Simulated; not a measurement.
## Geometry relaxation, with input and output: TaNH$_{3}$BrCl$_{4}$

System: TaNH$_{3}$BrCl$_{4}$.
Method: RKS PBE/def2-SVP.

The input holds or restrains some coordinates. It belongs to a series of runs on one base structure; here: pulled along the bonds that form and break, towards end A. Figures and captions count atoms from 1; the log counts them from 0 in places.

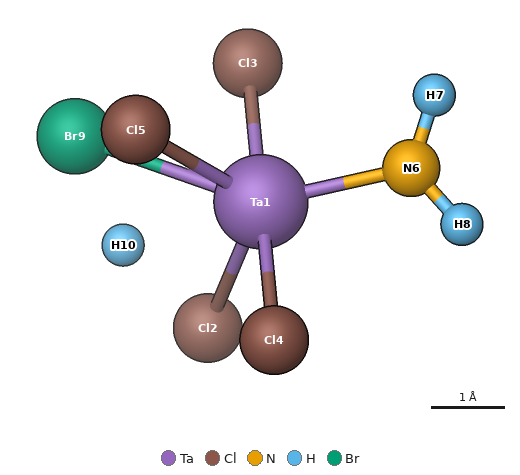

**Figure 1.** The structure as given in the input (ball-and-stick view, seen at a tilt; atoms are numbered from 1 in the order of the input). Sticks mark near contacts. Bond lengths as drawn: Br–Ta 2.95 Å, Cl–Ta 2.47 to 2.82 Å, H–N 1.06 Å and N–Ta 2.16 Å.

Input file:
```yaml
crystal:
  periodic: [false, false, false]
  atoms:
    - { symbol: Ta, position_ang: [0.0, 0.0, 0.0] }
    - { symbol: Cl, position_ang: [2.82, 0.0, 0.0] }
    - { symbol: Cl, position_ang: [0.0, 0.0, 2.47] }
    - { symbol: Cl, position_ang: [0.0, 0.0, -2.47] }
    - { symbol: Cl, position_ang: [-1.235, 2.139, 0.0] }
    - { symbol: "N", position_ang: [-1.08, -1.8706, 0.0] }
    - { symbol: H, position_ang: [-1.8056, -2.0636, 0.7482] }
    - { symbol: H, position_ang: [-0.8844, -2.5955, -0.7482] }
    - { symbol: Br, position_ang: [0.9302, 2.3057, 1.5878] }
    - { symbol: H, position_ang: [2.3056, 1.29, 0.8884] }
basis:
  gaussian: { orbitals: def2-SVP }
hamiltonian:
  xc: pbe
relax:
  f_tol: 0.15
  max_steps: 25
  restrain:
    - { distance: [0, 8], at: 3.85, k: 30.0 }
    - { distance: [9, 1], at: 2.57, k: 30.0 }
    - { distance: [0, 1], at: 2.47, k: 30.0 }
    - { distance: [9, 8], at: 1.55, k: 30.0 }
```

Hardware: 4 threads of Arm Neoverse V2, 24 GiB of memory available, shared host.

Run as:
```bash
dft run input.yaml --threads 4 --pin off --max-ram 5120MiB --backend cpu --events-out ev --progress --plain --runs-dir out
```

What the program printed:
```
The last accepted step is kept in [file] (removed where the run ends without a failure and the disk answers)
Engine: dft, aarch64-unknown-linux-gnu
Functional definition: PBE
  parameter kappa = 0.804
  parameter beta = 0.06672455060314922
  exchange = pbe_x(kappa = kappa, mu = beta*pi^2/3)
  correlation = pbe_c(beta = beta)
1775 factors; their error is unknown
mean field evaluation 1: about -123161.5172 eV, gradient 7.2e1 eV
mean field evaluation 2: about -122887.0614 eV, gradient 2.8e2 eV
mean field evaluation 4: about -123096.5868 eV, gradient 1.6e2 eV
mean field evaluation 8: about -123174.1836 eV, gradient 4.7e0 eV
mean field evaluation 16: about -123174.1280 eV, gradient 7.9e-3 eV
mean field evaluation 32: about -123118.9734 eV, gradient 1.1e2 eV
mean field -123174.12797730 eV, -4526.5657127431 hartree, gradient 2.8e-5 eV, S^2 0.000000; 4 other end points of the search recorded, 0 dependent functions left out
the calculation of the forces begins
reference -123174.12803929 eV, -4526.5657150212 hartree; 63, 63 occupied and 102, 102 virtual orbitals, 1775 factors
relax step   1: F+E_penalty+E_count = -123174.12797730 eV  Δ(F+E_penalty+E_count) = +0.000e0 eV  max|allowed force component| = 4.213e0 eV/Å  E_restraint = 28.04673363 eV  max|allowed force component, restraints' pulls added| = 2.682e1 eV/Å  Δτ_max = 0.0000 Å  (147 SCF iters, accepted)
  distance Ta 0 - Br 8 = 2.9500 Å
  distance H 9 - Cl 1 = 1.6486 Å
  distance Ta 0 - Cl 1 = 2.8200 Å
  distance H 9 - Br 8 = 1.8473 Å
these checks for a lower state are left out or cut short: starts, cluster_reference, orbital_swaps, neighbouring_geometries, increment
1775 factors; their error is unknown
mean field evaluation 64: about -123175.0866 eV, gradient 7.8e-6 eV
mean field -123175.08656409 eV, -4526.6009401581 hartree, gradient 1.1e-5 eV, S^2 0.000000; 0 other end points of the search recorded, 0 dependent functions left out
[... from here on the field's lines of each further geometry are left out, up to the last ...]
relax step   2: F+E_penalty+E_count = -123175.08656409 eV  Δ(F+E_penalty+E_count) = -9.586e-1 eV  max|allowed force component| = 3.596e0 eV/Å  E_restraint = 12.33512709 eV  max|allowed force component, restraints' pulls added| = 1.820e1 eV/Å  Δτ_max = 0.1938 Å  (47 SCF iters, accepted)
relax step   3: F+E_penalty+E_count = -123175.93346192 eV  Δ(F+E_penalty+E_count) = -8.469e-1 eV  max|allowed force component| = 2.686e0 eV/Å  E_restraint = 3.40449149 eV  max|allowed force component, restraints' pulls added| = 8.237e0 eV/Å  Δτ_max = 0.1944 Å  (46 SCF iters, accepted)
relax step   4: F+E_penalty+E_count = -123176.98929709 eV  Δ(F+E_penalty+E_count) = -1.056e0 eV  max|allowed force component| = 2.740e0 eV/Å  E_restraint = 0.31107466 eV  max|allowed force component, restraints' pulls added| = 3.672e0 eV/Å  Δτ_max = 0.1948 Å  (40 SCF iters, accepted)
relax step   5: F+E_penalty+E_count = -123177.90597265 eV  Δ(F+E_penalty+E_count) = -9.167e-1 eV  max|allowed force component| = 1.181e0 eV/Å  E_restraint = 0.03355341 eV  max|allowed force component, restraints' pulls added| = 6.201e-1 eV/Å  Δτ_max = 0.1947 Å  (43 SCF iters, accepted)
relax step   6: F+E_penalty+E_count = -123178.09417719 eV  Δ(F+E_penalty+E_count) = -1.882e-1 eV  max|allowed force component| = 9.724e-1 eV/Å  E_restraint = 0.03528455 eV  max|allowed force component, restraints' pulls added| = 3.508e-1 eV/Å  Δτ_max = 0.2000 Å  (37 SCF iters, accepted)
relax step   7: F+E_penalty+E_count = -123178.22784561 eV  Δ(F+E_penalty+E_count) = -1.337e-1 eV  max|allowed force component| = 9.147e-1 eV/Å  E_restraint = 0.03622824 eV  max|allowed force component, restraints' pulls added| = 1.480e-1 eV/Å  Δτ_max = 0.2000 Å  (38 SCF iters, accepted)
relax step   8: F+E_penalty+E_count = -123178.23364539 eV  Δ(F+E_penalty+E_count) = -5.800e-3 eV  max|allowed force component| = 9.526e-1 eV/Å  E_restraint = 0.03339441 eV  max|allowed force component, restraints' pulls added| = 8.125e-1 eV/Å  Δτ_max = 0.1948 Å  (37 SCF iters, accepted)
the calculation of the forces begins
reference -123178.28303805 eV, -4526.7184084092 hartree; 63, 63 occupied and 102, 102 virtual orbitals, 1775 factors
relax step   9: F+E_penalty+E_count = -123178.28297287 eV  Δ(F+E_penalty+E_count) = -4.933e-2 eV  max|allowed force component| = 9.311e-1 eV/Å  E_restraint = 0.03931903 eV  max|allowed force component, restraints' pulls added| = 7.969e-2 eV/Å  Δτ_max = 0.1996 Å  (38 SCF iters, accepted)
  distance Ta 0 - Br 8 = 3.8518 Å
  distance H 9 - Cl 1 = 2.5672 Å
  distance Ta 0 - Cl 1 = 2.4413 Å
  distance H 9 - Br 8 = 1.5077 Å
1775 factors; their error is unknown
mean field evaluation 128: about -123174.8350 eV, gradient 3.7e1 eV
```

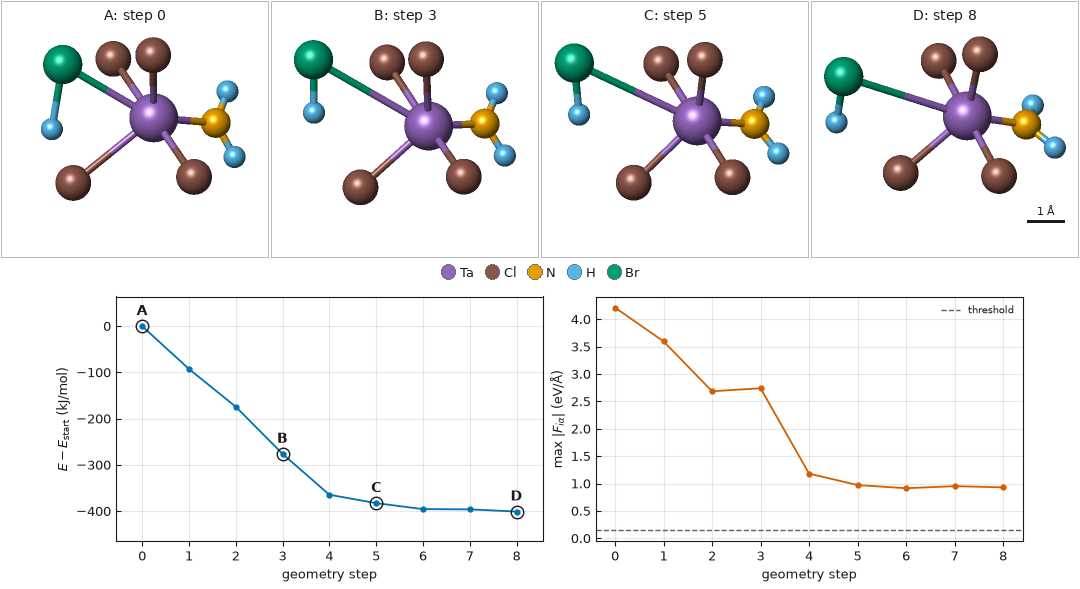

**Figure 2.** Frames of the restrained relaxation (ball-and-stick view, seen at a tilt) above the curves, on which the letters mark them (the first geometry is step 0 here and step 1 in the log).

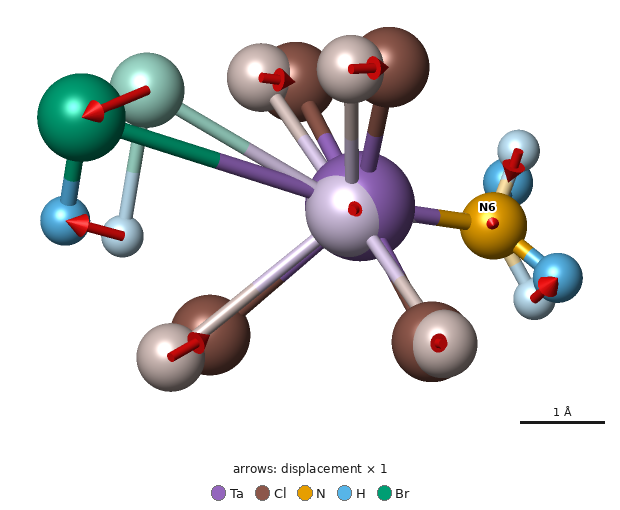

**Figure 3.** Start (faint) and end (solid) with the displacements as red arrows, at true length (ball-and-stick view, seen at a tilt). The two geometries are laid on each other by the best rigid fit. The largest move after the best rigid fit is that of Br9, 1.11 Å. By element the largest moves are Br 1.11 Å, H 0.80 Å, Cl 0.69 Å, Ta 0.19 Å, N 0.11 Å. Among the contacts that change: Ta1–Br9 2.950 → 3.852 Å, Ta1–Cl2 2.820 → 2.441 Å, Br9–H10 1.847 → 1.508 Å, Ta1–N6 2.160 → 1.954 Å. Bonds break: Ta1–Br9 (2.95 → 3.85 Å). Among the angles that change: Cl3–Ta1–Br9 57.4° → 79.7°, N6–Ta1–Br9 146.6° → 167.3°, Cl4–Ta1–Br9 122.6° → 105.1°. The energy falls by 400.9 kJ/mol in 8 geometry steps. The largest force component goes from 4.2 to 0.93 eV/Å. (Atoms are counted from 1 in the order of the input.)

```
mean field -123178.28297287 eV, -4526.7184060139 hartree, gradient 1.4e-5 eV, S^2 0.000000; 1 other end points of the search recorded, 0 dependent functions left out
the calculation of the forces begins
reference -123178.28303805 eV, -4526.7184084092 hartree; 63, 63 occupied and 102, 102 virtual orbitals, 1775 factors
Total energy: -123178.28303805 eV, -4526.7184084092 hartree
Atom 0 at    -0.089396    -0.136441     0.083256 Å, force     0.817943    -0.094958     0.028760 eV/Å
Atom 1 at     2.332463    -0.396194     0.247862 Å, force    -0.830766     0.110506    -0.020915 eV/Å
Atom 2 at    -0.285123    -0.452654     2.395791 Å, force    -0.005251     0.002889    -0.002073 eV/Å
Atom 3 at     0.145418    -0.063178    -2.250524 Å, force     0.001244     0.002522     0.005308 eV/Å
Atom 4 at    -1.584012     1.634545     0.053510 Å, force    -0.027830    -0.024557     0.016386 eV/Å
Atom 5 at    -1.049164    -1.822788    -0.147902 Å, force     0.016166     0.026297     0.079688 eV/Å
Atom 6 at    -1.424661    -2.372136     0.633552 Å, force     0.020720     0.015149    -0.037010 eV/Å
Atom 7 at    -1.263502    -2.238988    -1.058729 Å, force    -0.007904    -0.017041    -0.046029 eV/Å
Atom 8 at     1.621006     3.068688     1.363090 Å, force     0.931127    -0.908127    -0.182734 eV/Å
Atom 9 at     2.647772     1.984147     1.156294 Å, force    -0.915449     0.887320     0.158618 eV/Å
Dipole moment:    -0.301946    -0.521921    -0.051434 e Å
```

Trajectory as extended XYZ (Å, eV, eV/Å), 9 frames, from step=1 to step=9:
```
10
Properties=species:S:1:pos:R:3:forces:R:3 step=1 energy=-123174.12798
Ta    0.0000    0.0000    0.0000   -1.0472   0.2523   0.4005
Cl    2.8200    0.0000    0.0000   -1.7836   0.3335   0.2706
Cl    0.0000    0.0000    2.4700   -1.3455  -3.2593  -0.6503
Cl    0.0000    0.0000   -2.4700    0.3090  -0.1404   1.7461
Cl   -1.2350    2.1390    0.0000   -1.4331  -2.2438  -1.4969
N    -1.0800   -1.8706    0.0000    1.2806   2.3481   0.1397
H    -1.8056   -2.0636    0.7482    1.0590  -0.2305  -0.9863
H    -0.8844   -2.5955   -0.7482   -0.7276   0.7950   0.9823
Br    0.9302    2.3057    1.5878    4.2131   1.8576  -0.7532
H     2.3056    1.2900    0.8884   -0.5248   0.2875   0.3474
10
Properties=species:S:1:pos:R:3:forces:R:3 step=2 energy=-123175.08656
Ta    0.0187   -0.1191   -0.0793   -0.6579   1.2563   1.7751
Cl    2.7660   -0.1154   -0.0790   -2.1510  -0.0434   0.0689
Cl   -0.0115   -0.0294    2.4576   -0.7559  -1.9592  -1.6610
Cl    0.0032   -0.0022   -2.4585    0.2010  -0.2418   1.0196
Cl   -1.2434    2.1112   -0.0134   -0.4047  -2.6256  -1.0630
N    -1.0722   -1.8579    0.0000    1.1032   1.4157  -0.2929
H    -1.7959   -2.0643    0.7406    0.9261  -0.0582  -0.8605
H    -0.8907   -2.5883   -0.7403   -0.6451   0.5910   0.8461
Br    1.0496    2.4394    1.6617    3.5964   0.6093  -0.6558
H     2.2270    1.4309    0.9869   -1.2121   1.0558   0.8233
10
Properties=species:S:1:pos:R:3:forces:R:3 step=3 energy=-123175.93346
Ta    0.0424   -0.2143   -0.1253   -0.0275   2.4219   2.2646
Cl    2.6810   -0.2455   -0.1663   -2.2884  -0.2067   0.0692
Cl   -0.0164   -0.0443    2.4244   -0.3862  -1.3341  -1.9488
Cl    0.0050   -0.0071   -2.4500    0.0890  -0.2756   0.3947
Cl   -1.2387    2.0691   -0.0245    0.2432  -2.6856  -0.7732
N    -1.0600   -1.8475   -0.0061    0.4491   0.2669  -0.2604
H    -1.7831   -2.0625    0.7288    0.8316   0.0318  -0.7607
H    -0.8980   -2.5843   -0.7324   -0.5324   0.3140   0.5801
Br    1.1417    2.5558    1.7343    2.6541   0.3896  -0.3489
H     2.1768    1.5856    1.0933   -1.0324   1.0777   0.7833
10
Properties=species:S:1:pos:R:3:forces:R:3 step=4 energy=-123176.98930
Ta    0.0467   -0.2460   -0.1327    0.1018   2.7405   1.9405
Cl    2.5451   -0.3438   -0.2187   -1.7293  -0.1516   0.1784
Cl   -0.0208   -0.0766    2.3509   -0.1300  -0.8003  -1.5792
Cl    0.0055   -0.0189   -2.4421    0.0054  -0.2761  -0.0138
Cl   -1.2168    1.9763   -0.0439    0.5503  -2.2974  -0.4609
N    -1.0471   -1.8457   -0.0152    0.0494  -0.2466  -0.1813
H    -1.7627   -2.0635    0.7114    0.5606   0.0147  -0.4681
H    -0.9112   -2.5859   -0.7267   -0.3790   0.0575   0.2356
Br    1.2384    2.7027    1.8181    1.7109   0.0620  -0.2560
H     2.1738    1.7065    1.1752   -0.7401   0.8974   0.6048
10
Properties=species:S:1:pos:R:3:forces:R:3 step=5 energy=-123177.90597
Ta   -0.0086   -0.1667   -0.0873    0.7973   0.1406   0.0459
Cl    2.4236   -0.3773   -0.1901   -1.0792   0.1042   0.2148
Cl   -0.0362   -0.1573    2.2516   -0.0369  -0.2294   0.1354
Cl   -0.0029   -0.0520   -2.4253    0.0504  -0.2806  -0.1818
Cl   -1.2093    1.8179   -0.0833   -0.2808  -0.2330  -0.0296
N    -1.0347   -1.8306   -0.0289   -0.0136  -0.0127  -0.1983
H    -1.7271   -2.0721    0.6973    0.2807  -0.0410  -0.1551
H    -0.9266   -2.5687   -0.7398   -0.2191   0.1133   0.0258
Br    1.3657    2.8399    1.8719    1.1812  -0.5151  -0.4568
H     2.2068    1.7722    1.2101   -0.6800   0.9537   0.5997
10
Properties=species:S:1:pos:R:3:forces:R:3 step=6 energy=-123178.09418
Ta   -0.0103   -0.1463   -0.0402    0.6203  -0.0750   0.0311
Cl    2.4150   -0.4391   -0.0739   -0.9640   0.2202   0.1613
Cl   -0.0838   -0.1812    2.2982    0.0058  -0.1979   0.0583
Cl    0.0608   -0.0643   -2.3848    0.0564  -0.1681  -0.0405
Cl   -1.3803    1.7204   -0.0481   -0.1425  -0.0464  -0.0368
N    -1.0375   -1.8075   -0.0662    0.0476  -0.0896  -0.1489
H    -1.6305   -2.1391    0.7093    0.2103   0.0053  -0.1582
H    -1.0253   -2.4585   -0.8659   -0.1568   0.1544   0.1223
Br    1.4532    2.9052    1.7873    0.9724  -0.7153  -0.5410
H     2.2896    1.8154    1.1606   -0.6495   0.9123   0.5523
10
Properties=species:S:1:pos:R:3:forces:R:3 step=7 energy=-123178.22785
Ta   -0.0436   -0.1342    0.0203    0.7802  -0.0517   0.0128
Cl    2.3798   -0.4366    0.0750   -0.8732   0.2332   0.0817
Cl   -0.1776   -0.3221    2.3501    0.0093  -0.0536   0.0095
Cl    0.1068   -0.1029   -2.3248    0.0219  -0.0533   0.0258
Cl   -1.4897    1.6722   -0.0048   -0.0749   0.0027  -0.0211
N    -1.0444   -1.8007   -0.1064   -0.0028  -0.1286  -0.1117
H    -1.5294   -2.2326    0.6899    0.0854  -0.0330  -0.0936
H    -1.1379   -2.3378   -0.9788   -0.0960   0.0802   0.1232
Br    1.5326    2.9898    1.6338    0.9147  -0.8666  -0.4676
H     2.4543    1.9099    1.1219   -0.7645   0.8708   0.4410
10
Properties=species:S:1:pos:R:3:forces:R:3 step=8 energy=-123178.23365
Ta   -0.0596   -0.1158    0.0450    0.4015  -0.7964  -0.0033
Cl    2.3625   -0.4159    0.1627   -0.8637   0.2406   0.0393
Cl   -0.2276   -0.3704    2.3702    0.0063  -0.0282  -0.0917
Cl    0.1415   -0.1282   -2.2950   -0.0297   0.0275   0.0447
Cl   -1.5505    1.6594   -0.0123    0.0436  -0.0400  -0.0116
N    -1.0493   -1.8257   -0.1258    0.0712   0.1823  -0.2489
H    -1.4122   -2.3487    0.6940    0.1467   0.1987  -0.5005
H    -1.2945   -2.2473   -1.0511    0.1594   0.2582   0.8125
Br    1.5796    3.0344    1.5553    0.9526  -0.9462  -0.4181
H     2.5609    1.9633    1.1332   -0.8879   0.9035   0.3777
10
Properties=species:S:1:pos:R:3:forces:R:3 step=9 energy=-123178.28297
Ta   -0.0894   -0.1364    0.0833    0.8179  -0.0950   0.0288
Cl    2.3325   -0.3962    0.2479   -0.8308   0.1105  -0.0209
Cl   -0.2851   -0.4527    2.3958   -0.0053   0.0029  -0.0021
Cl    0.1454   -0.0632   -2.2505    0.0012   0.0025   0.0053
Cl   -1.5840    1.6345    0.0535   -0.0278  -0.0246   0.0164
N    -1.0492   -1.8228   -0.1479    0.0162   0.0263   0.0797
H    -1.4247   -2.3721    0.6336    0.0207   0.0151  -0.0370
H    -1.2635   -2.2390   -1.0587   -0.0079  -0.0170  -0.0460
Br    1.6210    3.0687    1.3631    0.9311  -0.9081  -0.1827
H     2.6478    1.9841    1.1563   -0.9154   0.8873   0.1586
```

Results in brief:

```tsv
quantity	value
outcome	converged under the restraints of the input
total energy	−123178.2830 eV
mean-field energy	−123178.2830 eV
largest force (length of the vector) at the end, held atoms and coordinates included	1.313 eV/Å
wall time	36 s (CPU time 2.2 min)
peak memory	0.32 GiB
```
